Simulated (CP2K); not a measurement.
# C2H5Si (SMILES [H]/[C]=C/[SiH3]): a first try and a second

Wanted: energy and forces of C2H5Si, AM1.

Program for the calculation: CP2K 2026.2.

2 further runs of the same task are left out: 1 that didn't finish, 1 set aside as unsound or not needed.

### 1 The molecule

The species is C2H5Si (8 atoms), meant as a doublet with charge 0. As SMILES, `[H]/[C]=C/[SiH3]`. Geometry: relaxed at GFN2-xTB.

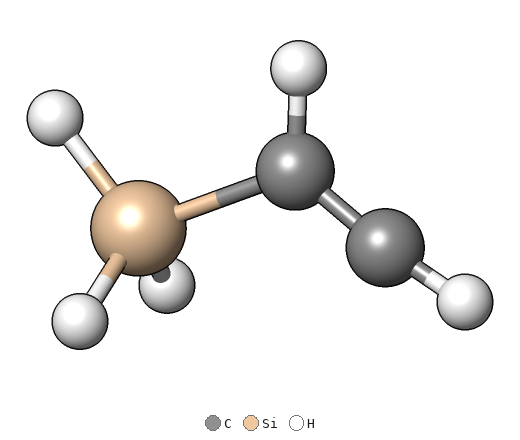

Viewed from a chosen angle; carbon grey, silicon light orange, hydrogen white.

### 2 The input as first written

molecule.inp reads:

```
&GLOBAL
   PROJECT molecule
   RUN_TYPE ENERGY_FORCE
   PRINT_LEVEL MEDIUM
&END GLOBAL
&FORCE_EVAL
   METHOD QUICKSTEP
   &DFT
      CHARGE -4
      MULTIPLICITY 2
      LSD T
      # Quickstep
      &QS
         METHOD AM1
         EPS_DEFAULT 1.0E-10
         &SE
            &COULOMB
               CUTOFF [angstrom] 50
               RC_RANGE [angstrom] 0
            &END COULOMB
            &EXCHANGE
               CUTOFF [angstrom] 50
               RC_RANGE [angstrom] 0
            &END EXCHANGE
         &END SE
      &END QS
      &POISSON
         PERIODIC NONE
         POISSON_SOLVER ANALYTIC
      &END POISSON
      &SCF
         SCF_GUESS ATOMIC
         EPS_SCF 1.0E-07
         MAX_SCF 39
         &OT ON
            MINIMIZER DIIS
            PRECONDITIONER FULL_ALL
         &END OT
         &OUTER_SCF
            EPS_SCF 1.0E-07
            MAX_SCF 2
         &END OUTER_SCF
      &END SCF
      &PRINT
         &MOMENTS
            PERIODIC F
            REFERENCE COM
            MAX_MOMENT 1
         &END MOMENTS
         &MO_CUBES
            NLUMO 1
            NHOMO -1
            WRITE_CUBE F
         &END MO_CUBES
         &HIRSHFELD OFF
         &END HIRSHFELD
      &END PRINT
   &END DFT
   # structure
   &SUBSYS
      &CELL
         ABC [angstrom] 10.9 11.1 12.2
         PERIODIC NONE
      &END CELL
      &COORD
         UNIT bohr
         C     -1.7201232     0.5589432    -2.7085256
         C     -0.4867179     1.3502660    -0.7928724
         Si     1.0159735    -0.9367183     1.6092530
         H     -2.7662567     0.1202055    -4.3382065
         H     -0.1824342     3.3437003    -0.3444782
         H      2.3303914     0.5655572     3.5254920
         H      2.8024827    -2.5686480     0.2761079
         H     -0.9933156    -2.4333058     2.7732298
      &END COORD
      &TOPOLOGY
         &CENTER_COORDINATES
         &END CENTER_COORDINATES
      &END TOPOLOGY
   &END SUBSYS
   &PRINT
      &FORCES ON
      &END FORCES
   &END PRINT
&END FORCE_EVAL
```

Run with:

```bash
OMP_NUM_THREADS=1 cp2k.psmp -i molecule.inp -o molecule.out
```

Output:

```text
CP2K| version string:                                       CP2K version 2026.2
[...]
 GLOBAL| Method name                                                        CP2K
[...]
 GLOBAL| Run type                                                   ENERGY_FORCE
[...]
                             - Atoms:                                          8
[...]
                             - Spherical basis functions:                     17
[...]
 Number of electrons:                                                         11
[...]
     1 OT DIIS     0.15E+00    0.0     0.21552665       -10.6194770926 -1.06E+01
[...]
     6 OT DIIS     0.15E+00    0.0     0.00000008       -13.5741760249 -2.55E-11
  *** SCF run converged in     6 steps ***
  Core-core repulsion energy [eV]:                            721.84237346308896
  Core Hamiltonian energy [eV]:                              -689.49035415581000
  Two-electron integral energy [eV]:                         -803.44826731641831
  Electronic energy [eV]:                                   -1091.21448781401909
  Total energy [eV]:                                         -369.37211435093019
  Atomic reference energy [eV]:                               408.43346415914806
  Heat of formation [kcal/mol]:                               900.77619699927664
[...]
 SE_DIPOLE| Moment [Debye]         -0.39045060      -0.95749604       2.34461916
 SE_DIPOLE| Derivative [a.u.]       0.00000000       0.00000000       0.00000000
 *** WARNING in qs_scf_post_se.F:140 :: Printing of MO cube files not ***
 *** implemented for Semi-Empirical method.                           ***
 ENERGY| Total FORCE_EVAL ( QS ) energy [hartree]            -13.574176024935850
 FORCES| Atomic forces [hartree/bohr]
 FORCES|   Atom     x               y               z               |f|
 FORCES|      1 -4.36661369E-02  6.53259384E-03 -8.90346217E-02   9.93809345E-02
 FORCES|      2  2.98013533E-02 -3.91956167E-02  4.31421586E-02   6.54649745E-02
 FORCES|      3  3.63192883E-03  3.05400520E-02 -3.97918034E-02   5.02918811E-02
 FORCES|      4 -5.69483525E-03 -3.77399399E-03  1.92860190E-03   7.09885093E-03
 FORCES|      5  3.95936615E-03  4.03101895E-02  8.03798038E-03   4.12940321E-02
 FORCES|      6  3.69892401E-02  3.65290235E-02  5.59403609E-02   7.63668607E-02
 FORCES|      7  1.86563388E-02 -2.45760790E-02 -1.51176715E-02   3.43596658E-02
 FORCES|      8 -4.36772551E-02 -4.63661691E-02  3.48949948E-02   7.26304682E-02
 FORCES| Sum    -1.66533454E-16 -2.49800181E-16 -4.02455846E-16
 FORCES| Total atomic force                                       5.02099820E-16
[...]
```

Run time: 1.7 s. Hardware: 1 thread of Intel Xeon 6975P-C (Granite Rapids), shared host; peak memory 0.19 GiB.

### 3 What went wrong

The run finished; that doesn't make the result usable.

What is wrong: the charge typed isn't that of the species meant. To mend it: charge 0 in place of -4.

### 4 The mended input

run.inp reads:

```
&GLOBAL
   PROJECT run
   RUN_TYPE ENERGY_FORCE
   PRINT_LEVEL MEDIUM
&END GLOBAL

&FORCE_EVAL
   METHOD QUICKSTEP
   &DFT
      MULTIPLICITY 2
      LSD T
      &QS
         METHOD AM1
         EPS_DEFAULT 1.0E-10
         &SE
            &COULOMB
               CUTOFF [angstrom] 50
               RC_RANGE [angstrom] 0
            &END COULOMB
            &EXCHANGE
               CUTOFF [angstrom] 50
               RC_RANGE [angstrom] 0
            &END EXCHANGE
         &END SE
      &END QS
      &POISSON
         PERIODIC NONE
         POISSON_SOLVER ANALYTIC
      &END POISSON
      &SCF
         SCF_GUESS ATOMIC
         EPS_SCF 1.0E-07
         MAX_SCF 50
         &OT
            MINIMIZER DIIS
            PRECONDITIONER FULL_ALL
         &END OT
         &OUTER_SCF
            EPS_SCF 1.0E-07
            MAX_SCF 8
         &END OUTER_SCF
      &END SCF
      &PRINT
         &MOMENTS
            PERIODIC F
            REFERENCE COM
            MAX_MOMENT 1
         &END MOMENTS
         &MO_CUBES
            NLUMO 1
            NHOMO -1
            WRITE_CUBE F
         &END MO_CUBES
         &HIRSHFELD OFF
         &END HIRSHFELD
      &END PRINT
   &END DFT
   &SUBSYS
      &CELL
         ABC 10.9 11.1 12.2
         PERIODIC NONE
      &END CELL
      &COORD
         UNIT bohr
         C     -1.7201232     0.5589432    -2.7085256
         C     -0.4867179     1.3502660    -0.7928724
         Si     1.0159735    -0.9367183     1.6092530
         H     -2.7662567     0.1202055    -4.3382065
         H     -0.1824342     3.3437003    -0.3444782
         H      2.3303914     0.5655572     3.5254920
         H      2.8024827    -2.5686480     0.2761079
         H     -0.9933156    -2.4333058     2.7732298
      &END COORD
      &TOPOLOGY
         &CENTER_COORDINATES
         &END CENTER_COORDINATES
      &END TOPOLOGY
   &END SUBSYS
   &PRINT
      &FORCES ON
      &END FORCES
   &END PRINT
&END FORCE_EVAL
```

Run with:

```bash
OMP_NUM_THREADS=1 cp2k.psmp run.inp > run.out
```

Output:

```text
CP2K| version string:                                       CP2K version 2026.2
[...]
 GLOBAL| Method name                                                        CP2K
[...]
 GLOBAL| Run type                                                   ENERGY_FORCE
[...]
                             - Atoms:                                          8
[...]
                             - Spherical basis functions:                     17
[...]
 Number of electrons:                                                          9
[...]
     1 OT DIIS     0.15E+00    0.0     0.22274437       -11.4869804859 -1.15E+01
[...]
    14 OT DIIS     0.15E+00    0.0     0.00000008       -14.9243474206 -1.23E-11
  *** SCF run converged in    14 steps ***
  Core-core repulsion energy [eV]:                            721.84237346308896
  Core Hamiltonian energy [eV]:                              -600.32643306619138
  Two-electron integral energy [eV]:                        -1055.25617373636601
  Electronic energy [eV]:                                   -1127.95451993437450
  Total energy [eV]:                                         -406.11214647128543
  Atomic reference energy [eV]:                               408.43346415914806
  Heat of formation [kcal/mol]:                                53.53086181522961
[...]
 SE_DIPOLE| Moment [Debye]          0.06781882      -0.06227275       0.10151033
 SE_DIPOLE| Derivative [a.u.]       0.00000000       0.00000000       0.00000000
 *** WARNING in qs_scf_post_se.F:140 :: Printing of MO cube files not ***
 *** implemented for Semi-Empirical method.                           ***
 ENERGY| Total FORCE_EVAL ( QS ) energy [hartree]            -14.924347420628710
 FORCES| Atomic forces [hartree/bohr]
 FORCES|   Atom     x               y               z               |f|
 FORCES|      1  1.56633096E-05 -1.56446380E-03 -4.23380707E-05   1.56511496E-03
 FORCES|      2  1.58636139E-02 -1.92889199E-02  2.55989393E-02   3.57634222E-02
 FORCES|      3 -1.33976760E-02  1.90968355E-02 -2.15854404E-02   3.17823549E-02
 FORCES|      4 -3.38179450E-03 -1.89462524E-03 -5.29125275E-03   6.55922972E-03
 FORCES|      5  5.26286769E-04  5.45084576E-03  5.94249570E-04   5.50834184E-03
 FORCES|      6 -7.70397941E-04 -1.43617714E-03 -1.07562326E-03   1.95271175E-03
 FORCES|      7 -2.67009902E-04 -1.56459782E-04  1.45359175E-03   1.48617056E-03
 FORCES|      8  1.41131442E-03 -2.07035434E-04  3.47873818E-04   1.46822623E-03
 FORCES| Sum    -1.17961196E-16 -1.38777878E-17 -2.42861287E-16
 FORCES| Total atomic force                                       2.70349850E-16
[...]
```

Run time: 1.7 s. Hardware: 1 thread of Intel Xeon 6975P-C (Granite Rapids), shared host; peak memory 0.19 GiB.

### 5 Results

At AM1:

| quantity | value |
| --- | --- |
| total energy | -14.92435 Eh |
| dipole moment | 0.14 D |
| heat of formation at this unrelaxed shape | 53.5 kcal/mol |
| largest force on an atom | 1.839 eV/Å |

What this shows: The largest force is 1.84 eV/Å: the shape isn't a stationary point for this species at this level.
